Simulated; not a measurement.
# Atoms in In₃GaN₄

In₃GaN₄ in the monoclinic space group Pm, with a = 5.536 Å, b = 3.404 Å, c = 5.931 Å and β = 90.1°. Cell and atoms were relaxed with LDA.

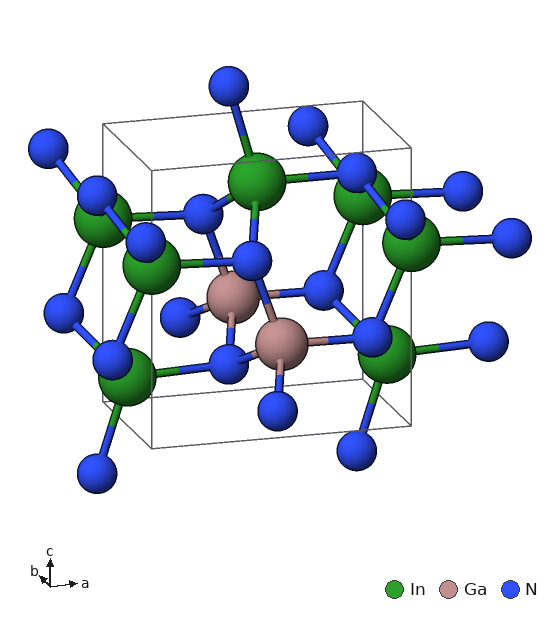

The frame is the conventional cell. Atoms beyond the cell are drawn where they complete the neighbours of those inside.

**By how many N atoms is In surrounded, and in which shape?** Four N, at the corners of a tetrahedron, 2.10–2.18 Å away.

**By how many N atoms is Ga surrounded, and in which shape?** Four N, at the corners of a tetrahedron, 1.93–2.01 Å away.

This arrangement was built for the calculation; it isn't taken from a measured crystal.

The run (cell relaxation, LDA, In3GaN4, 8 atoms, k-mesh 8×5×5, cutoff 420 eV) took 70 s on 4 threads of Arm Neoverse V2, shared host.
